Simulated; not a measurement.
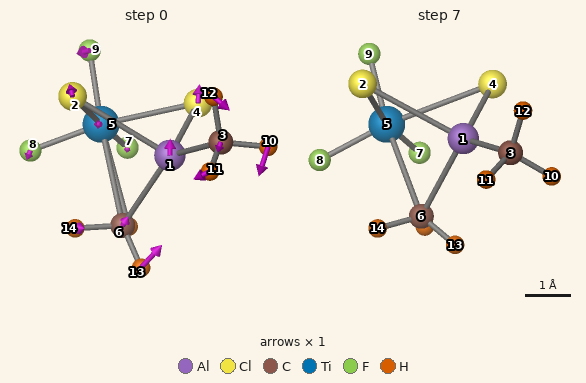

The structure of C2H6AlCl2F3Ti before (left) and after (right) a constrained relaxation, at one scale. The purple arrows give the displacements, at their true length.

A ball-and-stick model, seen from a free direction.

The reaction that was planned forms Al1–C6, Cl2–Ti5 and breaks Al1–Cl2, Ti5–C6 (atoms numbered from 1 in input order).

These are results of RKS PBE0-D4/def2-SVP, not measurements. (held fixed: the distance between atoms 1 (Al) and 6 (C), the distance between atoms 2 (Cl) and 5 (Ti), the distance between atoms 1 (Al) and 2 (Cl), the distance between atoms 5 (Ti) and 6 (C), counting from 1; force threshold 0.04 eV/Å; at most 150 steps)

Question: Summarise the run.

Answer: Over 7 geometry steps the energy falls by 12.1 kcal/mol. The largest force component left free by the constraints goes from 2.3 to 0.021 eV/Å. An H atom moves most after the best rigid fit: 0.75 Å. Largest moves by element: H 0.75 Å, Cl 0.44 Å, F 0.43 Å, Al 0.38 Å, C 0.27 Å, Ti 0.19 Å. Some distances before and after: Cl–Ti 2.355 → 2.659 Å, Al–Cl 2.105 → 2.192 Å, H–Ti 2.392 → 2.473 Å, Al–C 1.969 → 1.925 Å. Among the angles between lasting bonds that change: C–Al–C 144.8° → 120.1°, Al–C–H 104.6° → 87.2°, Ti–C–H 167.4° → 153.8°.

Cost: the PBE0-D4/def2-SVP run behind this (15 atoms in its input) needed 27 s on one NVIDIA H100 GPU, with 4 threads of AMD EPYC 7R13. The command was `dft run in.yaml --threads 4 --pin off --events-out ev --progress --plain --max-ram 66560MiB --backend cuda --devices 0, --max-vram 37GiB`. The host and GPU were shared with other jobs. The program was a development build.
